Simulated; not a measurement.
## CH3Cl3Si (charge +1): geometry relaxation (part 1 of 2)

The run: geometry relaxation of CH3Cl3Si, charge +1, multiplicity 2. Method and program: B3LYP/def2-SVP, UKS.

The geometry comes from this level: PBE0-D4/def2-TZVP. Figures and captions count atoms from 1; the log counts them from 0 in places.

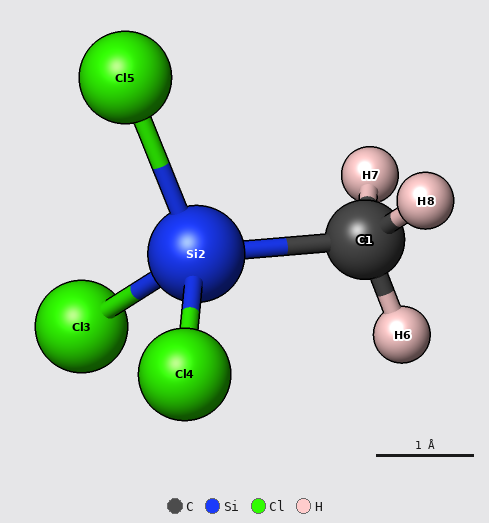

Figure 1. The starting structure (ball-and-stick view, seen at a tilt; atoms are numbered from 1 in the order of the input).

### Input file
```yaml
crystal:
  periodic: [false, false, false]
  atoms:
    - symbol: C
      position_ang: [-0.728900, -0.279600, 0.686100]
    - symbol: Si
      position_ang: [0.568900, 0.197900, -0.528700]
    - symbol: Cl
      position_ang: [2.360400, -0.640000, -0.033600]
    - symbol: Cl
      position_ang: [0.065900, -0.429500, -2.402200]
    - symbol: Cl
      position_ang: [0.801200, 2.223000, -0.573800]
    - symbol: H
      position_ang: [-0.844500, -1.365200, 0.700800]
    - symbol: H
      position_ang: [-0.448300, 0.061100, 1.684800]
    - symbol: H
      position_ang: [-1.682600, 0.175200, 0.410800]
basis:
  gaussian: {orbitals: def2-SVP}
total_charge: 1
magnetization: {spin_polarized: true, initial_magnetization: 1}
hamiltonian: {xc: {name: B3LYP}}
relax: {}
```

Hardware: 1 thread of Arm Neoverse V2, 24 GiB of memory available, shared host.

Launch command:
```bash
dft run job.yaml --threads 1 --pin off --max-ram 3480MiB --events-out events.jsonl --progress --plain --runs-dir runs
```

### What the program printed
```
The last accepted step is kept in runs//last_step.txt (removed where the run ends without a failure and the disk answers)
Functional definition: B3LYP
  name "B3LYP"
  parameter a0 = 0.2
  parameter ax = 0.72
  parameter ac = 0.81
  exchange = (1 - a0 - ax)*slater_x + ax*b88_x + a0*exact_x
  correlation = (1 - ac)*vwn_rpa_c + ac*lyp_c
1011 factors; integrals over basis functions are off by at most 3.8e-4 eV
mean field evaluation 1: about -46504.3176 eV, gradient 3.9e1 eV
mean field evaluation 2: about -46493.5912 eV, gradient 5.2e1 eV
mean field evaluation 4: about -46511.5418 eV, gradient 4.3e0 eV
mean field evaluation 8: about -46511.6609 eV, gradient 2.8e-1 eV
mean field evaluation 16: about -46511.6613 eV, gradient 2.7e-4 eV
mean field evaluation 32: about -46511.6729 eV, gradient 2.4e-3 eV
mean field evaluation 64: about -46511.6320 eV, gradient 2.1e0 eV
mean field -46511.67285500 eV, -1709.2724506770 hartree, gradient 6.8e-6 eV, S^2 0.753508; 9 other end points of the search recorded, 0 dependent functions left out
the calculation of the forces begins
reference -46511.67310655 eV, -1709.2724599212 hartree; 37, 36 occupied and 64, 65 virtual orbitals, 1011 factors
relax step   1: F+E_penalty+E_count = -46511.67285500 eV  Δ(F+E_penalty+E_count) = +0.000e0 eV  max|allowed force component| = 6.642e-1 eV/Å  Δτ_max = 0.0000 Å  (270 SCF iters, accepted)
these checks for a lower state are left out or cut short: starts, cluster_reference, orbital_swaps, neighbouring_geometries, increment
1011 factors; integrals over basis functions are off by at most 4.0e-4 eV
mean field evaluation 96: about -46511.7945 eV, gradient 3.6e-7 eV
mean field -46511.79450491 eV, -1709.2769212289 hartree, gradient 3.6e-7 eV, S^2 0.753887; 1 other end points of the search recorded, 0 dependent functions left out
[... from here on the field's lines of each further geometry are left out, up to the last ...]
relax step   2: F+E_penalty+E_count = -46511.79450491 eV  Δ(F+E_penalty+E_count) = -1.216e-1 eV  max|allowed force component| = 4.598e-1 eV/Å  Δτ_max = 0.0780 Å  (95 SCF iters, accepted)
relax step   3: F+E_penalty+E_count = -46511.70253122 eV  Δ(F+E_penalty+E_count) = +9.197e-2 eV  max|allowed force component| = 6.707e-1 eV/Å  Δτ_max = 0.1590 Å  (44 SCF iters, rejected (line search))
relax step   4: F+E_penalty+E_count = -46511.80830142 eV  Δ(F+E_penalty+E_count) = -1.380e-2 eV  max|allowed force component| = 1.723e-1 eV/Å  Δτ_max = 0.0398 Å  (46 SCF iters, accepted)
relax step   5: F+E_penalty+E_count = -46511.80935553 eV  Δ(F+E_penalty+E_count) = -1.054e-3 eV  max|allowed force component| = 5.925e-2 eV/Å  Δτ_max = 0.0060 Å  (38 SCF iters, accepted)
relax step   6: F+E_penalty+E_count = -46511.80944827 eV  Δ(F+E_penalty+E_count) = -9.274e-5 eV  max|allowed force component| = 5.880e-2 eV/Å  Δτ_max = 0.0049 Å  (41 SCF iters, accepted)
relax step   7: F+E_penalty+E_count = -46511.80962926 eV  Δ(F+E_penalty+E_count) = -1.810e-4 eV  max|allowed force component| = 3.573e-3 eV/Å  Δτ_max = 0.0031 Å  (39 SCF iters, accepted)
relax step   8: F+E_penalty+E_count = -46511.81043187 eV  Δ(F+E_penalty+E_count) = -8.026e-4 eV  max|allowed force component| = 5.062e-2 eV/Å  Δτ_max = 0.0257 Å  (52 SCF iters, accepted)
relax step   9: F+E_penalty+E_count = -46511.81099683 eV  Δ(F+E_penalty+E_count) = -5.650e-4 eV  max|allowed force component| = 5.881e-2 eV/Å  Δτ_max = 0.0072 Å  (49 SCF iters, accepted)
relax step  10: F+E_penalty+E_count = -46511.81203311 eV  Δ(F+E_penalty+E_count) = -1.036e-3 eV  max|allowed force component| = 8.239e-2 eV/Å  Δτ_max = 0.0096 Å  (54 SCF iters, accepted)
relax step  11: F+E_penalty+E_count = -46511.82025418 eV  Δ(F+E_penalty+E_count) = -8.221e-3 eV  max|allowed force component| = 1.401e-1 eV/Å  Δτ_max = 0.0327 Å  (56 SCF iters, accepted)
relax step  12: F+E_penalty+E_count = -46511.85454046 eV  Δ(F+E_penalty+E_count) = -3.429e-2 eV  max|allowed force component| = 2.642e-1 eV/Å  Δτ_max = 0.0603 Å  (57 SCF iters, accepted)
relax step  13: F+E_penalty+E_count = -46511.86294356 eV  Δ(F+E_penalty+E_count) = -8.403e-3 eV  max|allowed force component| = 2.906e-1 eV/Å  Δτ_max = 0.0152 Å  (52 SCF iters, accepted)
relax step  14: F+E_penalty+E_count = -46511.93245597 eV  Δ(F+E_penalty+E_count) = -6.951e-2 eV  max|allowed force component| = 5.061e-1 eV/Å  Δτ_max = 0.1957 Å  (42 SCF iters, accepted)
relax step  15: F+E_penalty+E_count = -46511.96192680 eV  Δ(F+E_penalty+E_count) = -2.947e-2 eV  max|allowed force component| = 2.743e-1 eV/Å  Δτ_max = 0.0805 Å  (39 SCF iters, accepted)
relax step  16: F+E_penalty+E_count = -46511.96751427 eV  Δ(F+E_penalty+E_count) = -5.587e-3 eV  max|allowed force component| = 1.026e-1 eV/Å  Δτ_max = 0.0185 Å  (43 SCF iters, accepted)
relax step  17: F+E_penalty+E_count = -46511.96810158 eV  Δ(F+E_penalty+E_count) = -5.873e-4 eV  max|allowed force component| = 2.319e-2 eV/Å  Δτ_max = 0.0083 Å  (35 SCF iters, accepted)
relax step  18: F+E_penalty+E_count = -46511.96824623 eV  Δ(F+E_penalty+E_count) = -1.447e-4 eV  max|allowed force component| = 1.049e-2 eV/Å  Δτ_max = 0.0080 Å  (34 SCF iters, accepted)
the calculation of the forces begins
reference -46511.96854294 eV, -1709.2833170086 hartree; 37, 36 occupied and 64, 65 virtual orbitals, 1012 factors
relax step  19: F+E_penalty+E_count = -46511.96829091 eV  Δ(F+E_penalty+E_count) = -4.468e-5 eV  max|allowed force component| = 5.033e-3 eV/Å  Δτ_max = 0.0031 Å  (31 SCF iters, accepted)
1012 factors; integrals over basis functions are off by at most 4.0e-4 eV
mean field evaluation 256: about -46511.4345 eV, gradient 3.5e0 eV
```

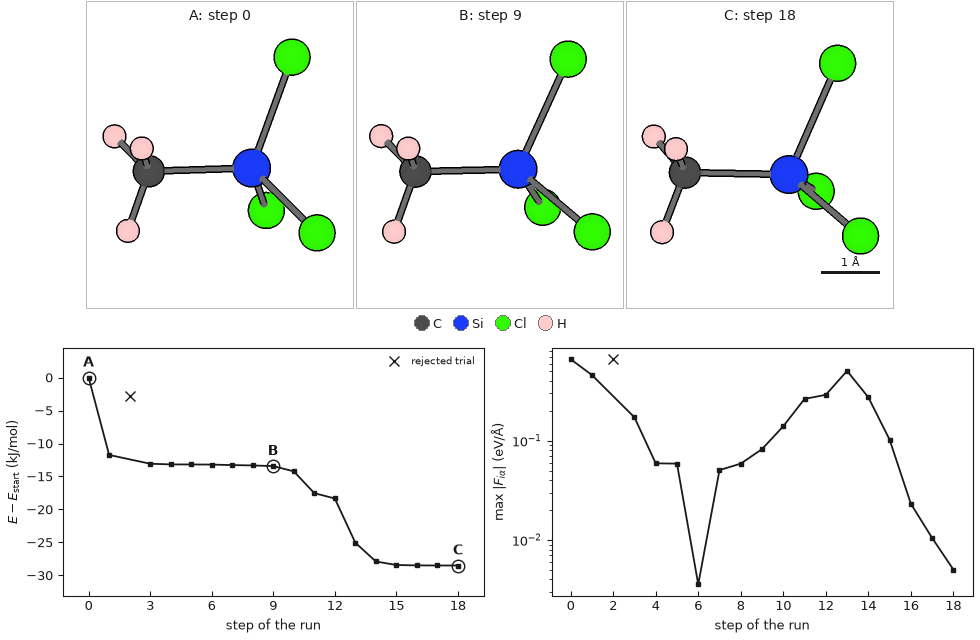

Figure 2. Frames of the relaxation (ball-and-stick view, seen at an oblique angle) above the curves, on which the letters mark them (the first geometry is step 0 here and step 1 in the log).

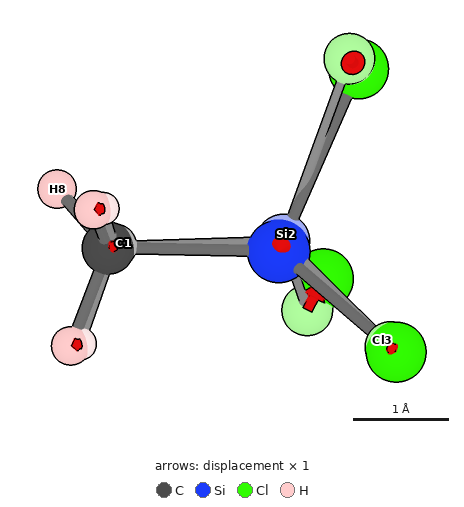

Figure 3. Start (faint) and end (solid) with the displacements as red arrows, at true length (ball-and-stick view, seen at an oblique angle). The two geometries are laid on each other by the best rigid fit. The largest moves after the best rigid fit, 0.37 Å, are those of Cl4 and Cl5. By element the largest moves are Cl 0.37 Å, Si 0.20 Å, H 0.11 Å, C 0.08 Å. Among the contacts that change: Si2–Cl4 2.039 → 2.147 Å, Si2–Cl3 2.039 → 2.006 Å, C1–H6 1.092 → 1.103 Å, C1–Si2 1.841 → 1.833 Å. Among the angles that change: Cl4–Si2–Cl5 108.3° → 79.9°, C1–Si2–Cl3 110.7° → 119.8°, C1–Si2–Cl4 110.7° → 114.2°. After 18 geometry steps the energy has fallen by 28.5 kJ/mol. Largest force component: 0.66 eV/Å at the start, 0.005 eV/Å at the end. The line search rejected the trial step at point 2 (counted from 0) and went back. (Atoms are counted from 1 in the order of the input.)

```
mean field -46511.96829091 eV, -1709.2833077465 hartree, gradient 2.6e-5 eV, S^2 0.753168; 5 other end points of the search recorded, 0 dependent functions left out
the calculation of the forces begins
reference -46511.96854294 eV, -1709.2833170086 hartree; 37, 36 occupied and 64, 65 virtual orbitals, 1012 factors
Total energy: -46511.96854294 eV, -1709.2833170086 hartree
Atom 0 at    -0.762770    -0.316577     0.753018 Å, force    -0.001129     0.000423    -0.000197 eV/Å
Atom 1 at     0.627521     0.075145    -0.374966 Å, force    -0.003449     0.000811     0.001297 eV/Å
Atom 2 at     2.448270    -0.683932    -0.013429 Å, force     0.005033    -0.001745     0.001469 eV/Å
Atom 3 at     0.136171    -0.065475    -2.460674 Å, force    -0.000706     0.000795    -0.001392 eV/Å
Atom 4 at     0.753306     2.145769    -0.930565 Å, force     0.000218    -0.000034    -0.000973 eV/Å
Atom 5 at    -0.909538    -1.409639     0.781697 Å, force     0.001449    -0.000458     0.000554 eV/Å
Atom 6 at    -0.510739     0.025128     1.771303 Å, force     0.001526    -0.001188     0.000092 eV/Å
Atom 7 at    -1.690120     0.172480     0.417816 Å, force    -0.002942     0.001396    -0.000849 eV/Å
Dipole moment:    -0.462311    -0.044816     0.251577 e Å
```

### Trajectory as extended XYZ (Å, eV, eV/Å), 19 frames, from step=1 to step=19
```
8
Properties=species:S:1:pos:R:3:forces:R:3 step=1 energy=-46511.67285
C    -0.7289   -0.2796    0.6861   -0.2078  -0.0751   0.1947
Si    0.5689    0.1979   -0.5287   -0.5646  -0.2069   0.5287
Cl    2.3604   -0.6400   -0.0336    0.6512  -0.1822   0.0069
Cl    0.0659   -0.4295   -2.4022    0.0025  -0.1265  -0.6642
Cl    0.8012    2.2230   -0.5738    0.2077   0.6248  -0.1491
H    -0.8445   -1.3652    0.7008    0.0204  -0.3678  -0.0585
H    -0.4483    0.0611    1.6848    0.1679   0.1424   0.2988
H    -1.6826    0.1752    0.4108   -0.2774   0.1912  -0.1574
8
Properties=species:S:1:pos:R:3:forces:R:3 step=2 energy=-46511.79450
C    -0.7671   -0.2937    0.7219    0.3425   0.1264  -0.3208
Si    0.5380    0.1865   -0.4998   -0.4598  -0.1695   0.4308
Cl    2.4117   -0.6128   -0.0856    0.0753   0.0440  -0.0951
Cl    0.1261   -0.4104   -2.4479    0.1007   0.0427  -0.0686
Cl    0.8538    2.2371   -0.6296    0.0933   0.0128  -0.0885
H    -0.8802   -1.3875    0.7219   -0.0428  -0.0696   0.0361
H    -0.4699    0.0472    1.7243   -0.0231   0.0041   0.0857
H    -1.7202    0.1765    0.4391   -0.0861   0.0091   0.0205
8
Properties=species:S:1:pos:R:3:forces:R:3 step=3 energy=-46511.70253 accepted=F
C    -0.8195   -0.3130    0.7709    0.1623   0.0600  -0.1520
Si    0.4809    0.1655   -0.4462    0.6707   0.2454  -0.6266
Cl    2.4493   -0.5343   -0.2184   -0.2476  -0.1497   0.3169
Cl    0.2645   -0.3374   -2.4752   -0.3376  -0.1412   0.2229
Cl    0.9624    2.1905   -0.7361   -0.3083  -0.0368   0.2952
H    -0.9360   -1.4099    0.7790    0.0188   0.0187  -0.0160
H    -0.5296    0.0291    1.7788    0.0138   0.0028  -0.0273
H    -1.7798    0.1524    0.4915    0.0279   0.0008  -0.0131
8
Properties=species:S:1:pos:R:3:forces:R:3 step=4 energy=-46511.80830
C    -0.7778   -0.2976    0.7318    0.1723   0.0637  -0.1615
Si    0.5219    0.1806   -0.4846   -0.0875  -0.0330   0.0826
Cl    2.4226   -0.5945   -0.1190   -0.0434   0.0162  -0.0067
Cl    0.1601   -0.3917   -2.4566    0.0061   0.0124   0.0443
Cl    0.8819    2.2271   -0.6560   -0.0092  -0.0450   0.0053
H    -0.8940   -1.3932    0.7381   -0.0114  -0.0114   0.0109
H    -0.4865    0.0436    1.7382   -0.0094  -0.0013   0.0169
H    -1.7361    0.1687    0.4523   -0.0175  -0.0015   0.0082
```

Timing: the run behind this (8 atoms in its input) took 3.1 min of wall time on one thread of Arm Neoverse V2. The machine was shared, so the time is rough. The program was a development build.
